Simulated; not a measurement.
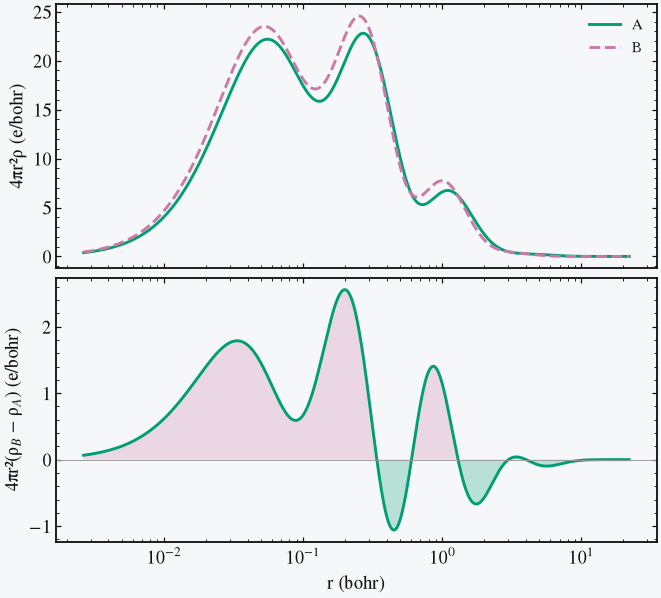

Two nuclei with the same 19 electrons, [Ar] 4s1 (high spin), were computed: Ca⁺; K. Computed with the in-house radial solver: scalar-relativistic Kohn-Sham, LDA (Slater exchange, VWN5 correlation), spin-polarised, spherical densities, finite nucleus.

The plot shows both radial densities and the radial density of run B less that of run A; on the logarithmic r axis, areas aren't charges.

Question: Assign A and B and describe the change of the density.

Answer: A is K; B is Ca⁺. B holds 1.1 electrons more than A where the difference is positive (most at r = 0.20 bohr) and 1.1 electrons fewer where it is negative (most at r = 0.45 bohr), with no net change. The larger nuclear charge draws every shell in.

Of two timed runs behind this, the shorter took 4.6 s of wall time and the longer 8.2 s, on one thread (processor not recorded).
